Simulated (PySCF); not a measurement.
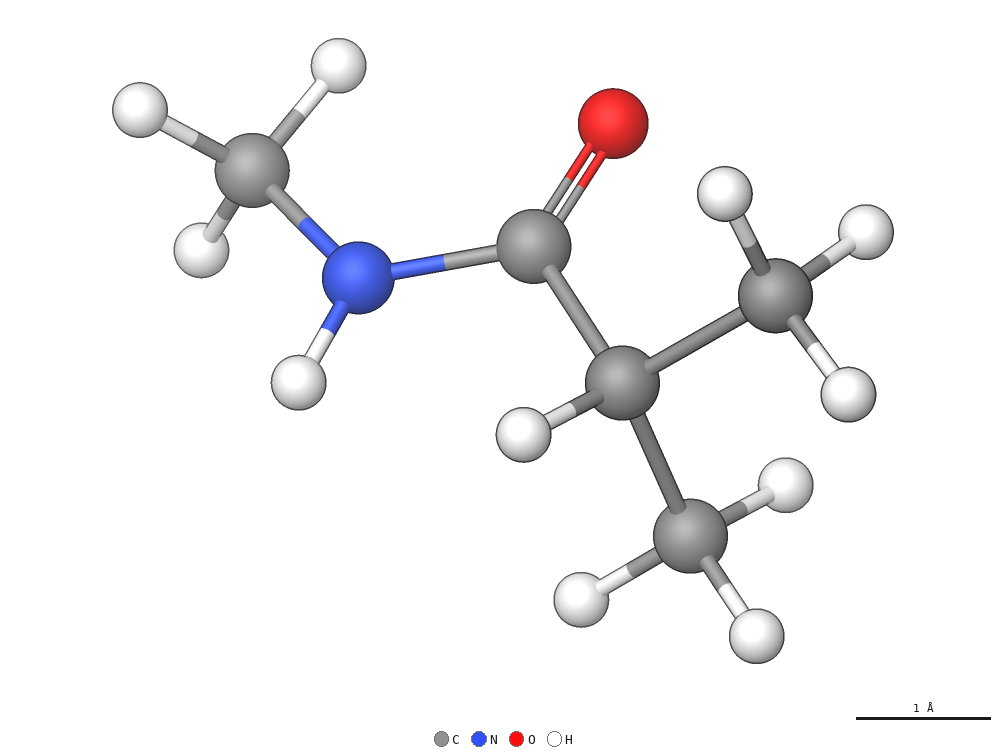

Rendered structure (ball-and-stick style). Multiple sticks mark multiple bonds (one Kekulé form).

Computed geometry: GFN2-xTB optimisation. No frequency run is at hand to confirm it as a minimum.

What is the molecular formula?

Answer. C5H11NO, 18 atoms: 5 carbon, 11 hydrogen, 1 nitrogen and 1 oxygen.

How many bonds of each kind are drawn?

Answer. 10 C–H, 3 C–C, 2 C–N, 1 C–O, 1 N–H.

Give the symmetry (Schoenflies symbol).

Answer. C1.

The parts below concern this one geometry. Atoms keep their numbers from picture to picture.

## Shape

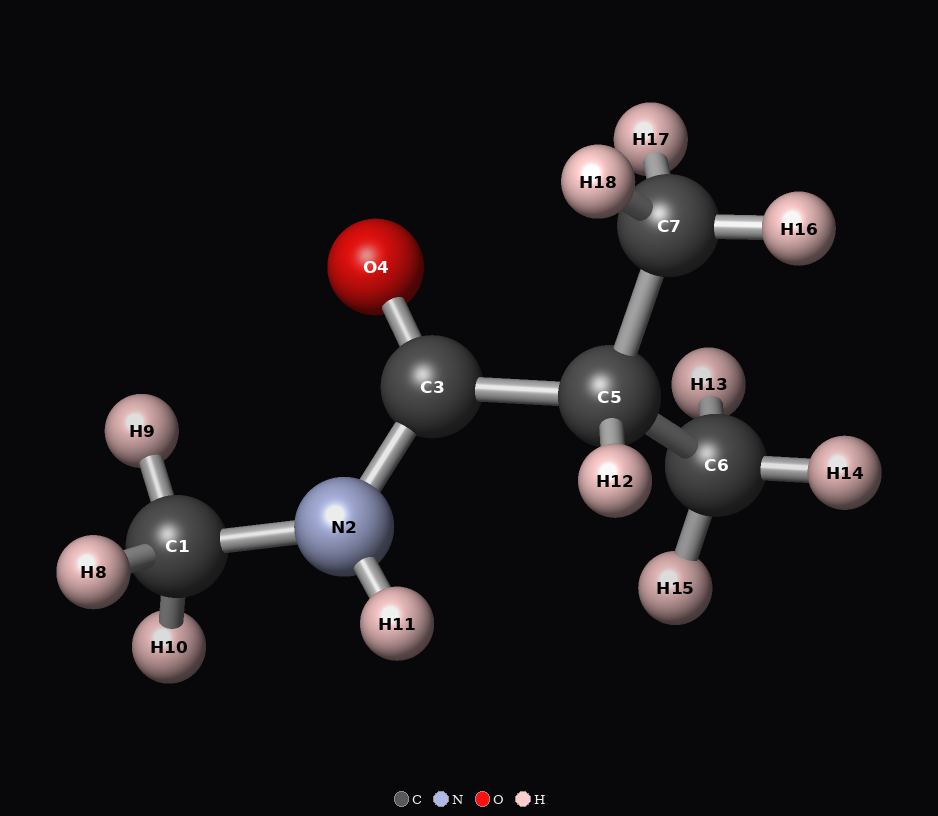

The atoms are numbered. No frequency run is at hand to confirm it as a minimum.

List the bonds and their lengths. Leave out bonds to hydrogen.

| bond | length (Å) | order |
| --- | --- | --- |
| C1–N2 | 1.442 | single |
| N2–C3 | 1.354 | single |
| C3–O4 | 1.212 | double |
| C3–C5 | 1.527 | single |
| C5–C6 | 1.531 | single |
| C5–C7 | 1.525 | single |

## Charges

The questions are on Hirshfeld charges. No frequency run is at hand to confirm it as a minimum. Method: PBE0/pcSseg-1, gas phase (PySCF 2.14.0).

Which atom carries the highest charge (most positive or least negative)?

Answer. C3 (0.18 e).

And the lowest?

Answer. O4 (−0.28 e).

Give the Hirshfeld charges atom by atom.

| atom | value (e) |
| --- | --- |
| C1 | −0.07 |
| N2 | −0.10 |
| C3 | 0.18 |
| O4 | −0.28 |
| C5 | −0.03 |
| C6 | −0.12 |
| C7 | −0.12 |
| H8 | 0.04 |
| H9 | 0.05 |
| H10 | 0.04 |
| H11 | 0.13 |
| H12 | 0.03 |
| H13 | 0.04 |
| H14 | 0.04 |
| H15 | 0.03 |
| H16 | 0.04 |
| H17 | 0.04 |
| H18 | 0.04 |

## Electronic properties

No frequency run is at hand to confirm it as a minimum. Properties computed with PBE0/def2-SVPD, gas phase (PySCF 2.14.0). Excitations: vertical, linear response.

What does the calculation give?

- dipole moment: 3.69 D
- HOMO energy (Kohn–Sham orbital): −7.26 eV
- LUMO energy (Kohn–Sham orbital): 0.40 eV
- HOMO–LUMO gap: 7.66 eV
- mean static polarisability: 73.2 bohr³
- lowest vertical singlet excitation: 5.88 eV
- its oscillator strength: 0.002
- brightest of the 6 lowest singlets: 7.29 eV
- its oscillator strength: 0.13

## NMR shielding

The questions are on isotropic NMR shieldings of the H atoms. No frequency run is at hand to confirm it as a minimum. Method: GIAO PBE0/pcSseg-1 NMR shielding, non-relativistic, gas phase (PySCF 2.14.0).

Give the isotropic NMR shieldings of the H atoms atom by atom.

```tsv
atom	σ (ppm)
H8	29.25
H9	27.22
H10	29.28
H11	27.33
H12	29.86
H13	30.52
H14	30.67
H15	30.56
H16	31.06
H17	29.92
H18	30.65
```

Wall-clock times with 18 atoms in the input: PBE0/pcSseg-1 NMR shielding, 12 s; TDDFT PBE0/def2-SVPD, 17 s. They ran on one thread of AMD EPYC 9R45. This isn't a like-for-like benchmark. The hosts were shared, so the times are rough.
